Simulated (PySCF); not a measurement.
# C$_{3}$H$_{3}$GeOS (charge −1): geometry relaxation (part 1 of 2)

- system: C$_{3}$H$_{3}$GeOS, charge −1, SMILES O=C([S-])C#[C][GeH3]
- method: B3LYP/pcSseg-1 tight geometry optimisation and Hessian, gas phase (PySCF 2.14.0)

The run did not end well.

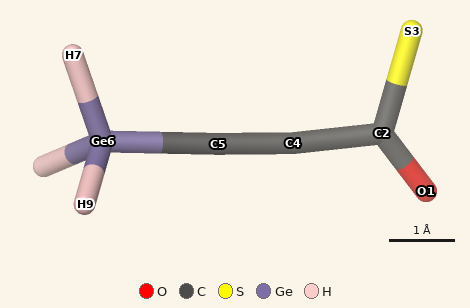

*The structure as given in the input (stick view, seen at a tilt; atoms are numbered from 1 in the order of the input). Sticks mark near contacts.*

Bond lengths as drawn: C–C 1.22 to 1.44 Å, C–Ge 1.87 Å, C–O 1.23 Å, C–S 1.70 Å and Ge–H 1.50 to 1.51 Å.

## Outcome

| quantity | value |
| --- | --- |
| outcome | not converged |
| wavenumbers, lowest and highest | 21 and 2194 cm⁻¹ |
| hardware | 1 CPU thread, shared host |
| wall time | 29 min |
| peak memory | 0.76 GiB |

## What went wrong

The run did not converge. At least one of its steps failed, so the values that rest on that step are not results.

## The input
```
{"job": {"xc": "B3LYP", "basis": "pcSseg-1", "grid": 2, "temperatures": [300, 500], "kind": "geom"}, "charge": -1, "multiplicity": 1}
O      2.423484    -0.326762    -2.113107
C      2.165188    -0.443837    -0.920700
S      3.192147    -0.954562     0.337069
C      0.873504    -0.151597    -0.347640
C     -0.167479     0.064290     0.241860
Ge    -1.739547     0.382273     1.196352
H     -1.606763     0.160943     2.677179
H     -2.222477     1.797059     1.016794
H     -2.863812    -0.503832     0.730186
```

The first line tells a small driver script what to run in PySCF; the rest is the geometry in Å.

Launched with:
```bash
OMP_NUM_THREADS=1 python <driver script> task.json out
```

## The program's output
```
step   0  E = -72555.2102204 eV  max force = 0.83556
step   1  E = -72555.3372507 eV  max force = 0.44629
step   2  E = -72555.3512405 eV  max force = 1.33898
step   3  E = -72555.3573490 eV  max force = 0.82997
step   4  E = -72555.3712753 eV  max force = 0.18239
step   5  E = -72555.3723467 eV  max force = 0.13596
step   6  E = -72555.3726770 eV  max force = 0.09031
step   7  E = -72555.3728241 eV  max force = 0.04636
step   8  E = -72555.3730177 eV  max force = 0.01898
step   9  E = -72555.3730524 eV  max force = 0.00962
step  10  E = -72555.3730568 eV  max force = 0.00283
step  11  E = -72555.3730610 eV  max force = 0.00231
step  12  E = -72555.3730637 eV  max force = 0.00244
step  13  E = -72555.3730665 eV  max force = 0.00186
step  14  E = -72555.3730692 eV  max force = 0.00195
step  15  E = -72555.3730718 eV  max force = 0.00199
step  16  E = -72555.3730743 eV  max force = 0.00125
step  17  E = -72555.3730743 eV  max force = 0.00125
step  18  E = -72555.3730766 eV  max force = 0.00033
step  19  E = -72555.3730786 eV  max force = 0.00088
step  20  E = -72555.3730805 eV  max force = 0.00134
step  21  E = -72555.3730821 eV  max force = 0.00169
step  22  E = -72555.3730834 eV  max force = 0.00193
step  23  E = -72555.3730846 eV  max force = 0.00208
step  24  E = -72555.3730857 eV  max force = 0.00217
step  25  E = -72555.3730865 eV  max force = 0.00219
harmonic wavenumbers (cm-1): 20.7 60.9 97.8 207.3 276.3 316.3 524.4 540.6 621.6 628.0 681.4 775.1 863.0 893.1 897.0 1026.1 1595.9 2095.7 2100.7 2117.2 2194.3
```

## Trajectory as extended XYZ (Å, eV, eV/Å), 26 frames, from step=0 to step=25
```
9
Properties=species:S:1:pos:R:3:forces:R:3 step=0 energy=-72555.21022
O     2.4235   -0.3268   -2.1131   -0.3246   0.2322  -0.8356
C     2.1652   -0.4438   -0.9207    0.6094  -0.2024   0.1265
S     3.1921   -0.9546    0.3371    0.8106  -0.3497   0.6618
C     0.8735   -0.1516   -0.3476   -0.5193   0.1420   0.0858
C    -0.1675    0.0643    0.2419   -0.4651   0.1472  -0.0624
Ge   -1.7395    0.3823    1.1964    0.4095  -0.0650  -0.3589
H    -1.6068    0.1609    2.6772    0.1655  -0.1391   0.7469
H    -2.2225    1.7971    1.0168   -0.1799   0.7078  -0.1066
H    -2.8638   -0.5038    0.7302   -0.5060  -0.4731  -0.2576
9
Properties=species:S:1:pos:R:3:forces:R:3 step=1 energy=-72555.33725
O     2.3233   -0.2966   -2.1128   -0.2861   0.0657   0.1177
C     2.1878   -0.4552   -0.8922    0.4463  -0.0796  -0.3315
S     3.3421   -0.9880    0.2583    0.3469  -0.1433   0.2445
C     0.9084   -0.1768   -0.2520   -0.3417   0.1086  -0.0389
C    -0.1684    0.0614    0.2658   -0.1290   0.0374   0.0040
Ge   -1.7648    0.3920    1.1837    0.2215  -0.0387  -0.1737
H    -1.6423    0.1716    2.6846    0.0832  -0.0717   0.3943
H    -2.2406    1.8252    0.9863   -0.0833   0.3771  -0.0678
H    -2.8913   -0.5095    0.6964   -0.2578  -0.2555  -0.1487
9
Properties=species:S:1:pos:R:3:forces:R:3 step=2 energy=-72555.35124
O     2.2042   -0.2614   -2.1203   -0.0349  -0.2063   1.3390
C     2.2022   -0.4618   -0.8805    0.2781   0.0627  -0.9072
S     3.4921   -1.0164    0.1511   -0.4204   0.1779  -0.3169
C     0.9364   -0.1981   -0.1644    0.4733  -0.1040  -0.2311
C    -0.1277    0.0338    0.3756   -0.4360   0.1023   0.1722
Ge   -1.7847    0.3979    1.1863    0.0944  -0.0194  -0.0428
H    -1.7461    0.1977    2.7193    0.0089   0.0019  -0.0353
H    -2.2288    1.8543    0.9225    0.0185  -0.0101   0.0114
H    -2.8935   -0.5220    0.6283    0.0181  -0.0049   0.0108
9
Properties=species:S:1:pos:R:3:forces:R:3 step=3 energy=-72555.35735
O     2.3051   -0.3004   -2.0865    0.0737   0.1093  -0.8300
C     2.2105   -0.4654   -0.8773   -0.2452  -0.0138   0.5560
S     3.3854   -0.9968    0.2555    0.1722  -0.0800   0.1770
C     0.8985   -0.1727   -0.2568   -0.2628   0.0375   0.2640
C    -0.1946    0.0766    0.2320    0.3144  -0.0658  -0.1786
Ge   -1.7784    0.3981    1.1744   -0.1829   0.0324   0.1197
H    -1.5961    0.1536    2.7038   -0.0575   0.0447  -0.2237
H    -2.2538    1.8716    0.9898    0.0386  -0.2332   0.0316
H    -2.9224   -0.5405    0.6830    0.1494   0.1689   0.0840
9
Properties=species:S:1:pos:R:3:forces:R:3 step=4 energy=-72555.37128
O     2.2739   -0.2980   -2.1005   -0.0352   0.0096  -0.0042
C     2.2054   -0.4643   -0.8783    0.0311  -0.0058  -0.0078
S     3.4147   -0.9895    0.2310    0.0563  -0.0207   0.0248
C     0.9137   -0.1835   -0.2231   -0.1824   0.0473   0.0433
C    -0.1781    0.0644    0.2647    0.1750  -0.0427  -0.0636
Ge   -1.7777    0.3970    1.1772   -0.0007   0.0030  -0.0250
H    -1.6429    0.1618    2.6941    0.0114  -0.0118   0.0652
H    -2.2434    1.8531    0.9808   -0.0161   0.0536  -0.0107
H    -2.9114   -0.5171    0.6721   -0.0395  -0.0324  -0.0219
9
Properties=species:S:1:pos:R:3:forces:R:3 step=5 energy=-72555.37235
O     2.2564   -0.3034   -2.1043   -0.0204  -0.0120   0.1074
C     2.2058   -0.4655   -0.8789    0.0316   0.0054  -0.0744
S     3.4367   -0.9791    0.2166   -0.0316   0.0127  -0.0331
C     0.9157   -0.1871   -0.2147    0.1360  -0.0341  -0.0296
C    -0.1666    0.0556    0.2890   -0.1251   0.0298   0.0377
Ge   -1.7801    0.3975    1.1782    0.0068  -0.0039  -0.0025
H    -1.6642    0.1592    2.7002   -0.0025   0.0011  -0.0006
H    -2.2356    1.8594    0.9758    0.0023   0.0001  -0.0025
H    -2.9138   -0.5126    0.6562    0.0030   0.0008  -0.0024
9
Properties=species:S:1:pos:R:3:forces:R:3 step=6 energy=-72555.37268
O     2.2515   -0.2964   -2.1017   -0.0097  -0.0098   0.0903
C     2.2073   -0.4650   -0.8773    0.0217  -0.0015  -0.0407
S     3.4420   -0.9886    0.2096   -0.0372   0.0174  -0.0362
C     0.9199   -0.1872   -0.2068    0.0056  -0.0037  -0.0081
C    -0.1679    0.0568    0.2880    0.0152  -0.0027   0.0046
Ge   -1.7813    0.3976    1.1776   -0.0033   0.0021   0.0015
H    -1.6652    0.1640    2.7013   -0.0036   0.0028  -0.0163
H    -2.2388    1.8591    0.9704    0.0028  -0.0127   0.0013
H    -2.9132   -0.5165    0.6569    0.0085   0.0081   0.0036
9
Properties=species:S:1:pos:R:3:forces:R:3 step=7 energy=-72555.37282
O     2.2505   -0.2912   -2.1005   -0.0049  -0.0055   0.0464
C     2.2074   -0.4648   -0.8773    0.0025   0.0002  -0.0184
S     3.4416   -0.9929    0.2063   -0.0158   0.0081  -0.0192
C     0.9204   -0.1887   -0.2052    0.0083   0.0009  -0.0062
C    -0.1663    0.0565    0.2910    0.0066  -0.0041   0.0049
Ge   -1.7812    0.3978    1.1775    0.0010   0.0006   0.0008
H    -1.6670    0.1676    2.7014   -0.0026   0.0016  -0.0081
H    -2.2400    1.8579    0.9670    0.0015  -0.0047  -0.0004
H    -2.9113   -0.5182    0.6578    0.0035   0.0030   0.0002
9
Properties=species:S:1:pos:R:3:forces:R:3 step=8 energy=-72555.37302
O     2.2396   -0.2899   -2.1004   -0.0009  -0.0016  -0.0018
C     2.2067   -0.4650   -0.8776   -0.0050   0.0053   0.0062
S     3.4500   -0.9913    0.1948    0.0013  -0.0013  -0.0014
C     0.9242   -0.1908   -0.1966    0.0190  -0.0060  -0.0111
C    -0.1602    0.0523    0.3049   -0.0157   0.0044   0.0114
Ge   -1.7811    0.3979    1.1781    0.0030  -0.0033  -0.0024
H    -1.6808    0.1701    2.7027   -0.0002   0.0000   0.0021
H    -2.2359    1.8577    0.9614    0.0003   0.0045  -0.0012
H    -2.9082   -0.5168    0.6507   -0.0017  -0.0020  -0.0018
9
Properties=species:S:1:pos:R:3:forces:R:3 step=9 energy=-72555.37305
O     2.2322   -0.2916   -2.1010    0.0010  -0.0006   0.0001
C     2.2062   -0.4651   -0.8778   -0.0023  -0.0013   0.0008
S     3.4564   -0.9876    0.1884   -0.0004   0.0002  -0.0006
C     0.9262   -0.1933   -0.1916    0.0096   0.0031  -0.0043
C    -0.1566    0.0503    0.3133   -0.0092  -0.0021   0.0049
Ge   -1.7813    0.3978    1.1785    0.0014   0.0003  -0.0004
H    -1.6896    0.1699    2.7038   -0.0001  -0.0001   0.0000
H    -2.2321    1.8587    0.9594   -0.0002   0.0010   0.0001
H    -2.9071   -0.5152    0.6450    0.0000  -0.0004  -0.0006
9
Properties=species:S:1:pos:R:3:forces:R:3 step=10 energy=-72555.37306
O     2.2304   -0.2937   -2.1015    0.0006   0.0001  -0.0013
C     2.2060   -0.4650   -0.8779   -0.0006   0.0006  -0.0004
S     3.4575   -0.9860    0.1873    0.0014  -0.0001   0.0012
C     0.9270   -0.1920   -0.1906    0.0006  -0.0028  -0.0006
C    -0.1559    0.0494    0.3153   -0.0018   0.0024   0.0009
Ge   -1.7813    0.3976    1.1786   -0.0001  -0.0001   0.0003
H    -1.6917    0.1691    2.7039   -0.0001  -0.0001   0.0000
H    -2.2308    1.8590    0.9596    0.0001  -0.0001   0.0000
H    -2.9069   -0.5145    0.6433    0.0000   0.0003  -0.0001
9
Properties=species:S:1:pos:R:3:forces:R:3 step=11 energy=-72555.37306
O     2.2300   -0.2974   -2.1020    0.0000  -0.0013   0.0009
C     2.2058   -0.4656   -0.8780    0.0015   0.0017  -0.0003
S     3.4585   -0.9811    0.1888   -0.0005  -0.0003  -0.0006
C     0.9265   -0.1928   -0.1912   -0.0023  -0.0001   0.0006
C    -0.1564    0.0492    0.3144    0.0022  -0.0001  -0.0008
Ge   -1.7813    0.3977    1.1786   -0.0012  -0.0010  -0.0001
H    -1.6917    0.1663    2.7035    0.0000   0.0000   0.0002
H    -2.2292    1.8599    0.9621    0.0001   0.0004   0.0000
H    -2.9080   -0.5123    0.6419    0.0001   0.0006   0.0001
9
Properties=species:S:1:pos:R:3:forces:R:3 step=12 energy=-72555.37306
O     2.2292   -0.3008   -2.1025    0.0000  -0.0009   0.0024
C     2.2058   -0.4659   -0.8781    0.0009   0.0005  -0.0012
S     3.4594   -0.9774    0.1895   -0.0006   0.0002  -0.0009
C     0.9264   -0.1929   -0.1914   -0.0019   0.0006   0.0007
C    -0.1565    0.0492    0.3142    0.0021  -0.0007  -0.0011
Ge   -1.7813    0.3977    1.1786   -0.0006  -0.0002   0.0000
H    -1.6922    0.1641    2.7032    0.0000  -0.0001   0.0000
H    -2.2279    1.8606    0.9640    0.0000   0.0002   0.0001
H    -2.9087   -0.5106    0.6405    0.0002   0.0003  -0.0001
9
Properties=species:S:1:pos:R:3:forces:R:3 step=13 energy=-72555.37307
O     2.2282   -0.3045   -2.1031   -0.0001  -0.0003   0.0019
C     2.2057   -0.4662   -0.8781    0.0004  -0.0006  -0.0009
S     3.4606   -0.9734    0.1900   -0.0006   0.0006  -0.0006
C     0.9264   -0.1929   -0.1915   -0.0008   0.0004   0.0005
C    -0.1565    0.0491    0.3142    0.0010  -0.0004  -0.0007
Ge   -1.7813    0.3977    1.1786    0.0000   0.0002   0.0001
H    -1.6928    0.1618    2.7029   -0.0001  -0.0001  -0.0002
H    -2.2266    1.8613    0.9661    0.0001  -0.0001   0.0001
H    -2.9094   -0.5088    0.6388    0.0001   0.0002  -0.0001
```

Hardware used: one thread of Arm Neoverse N1. The machine was shared with other jobs.
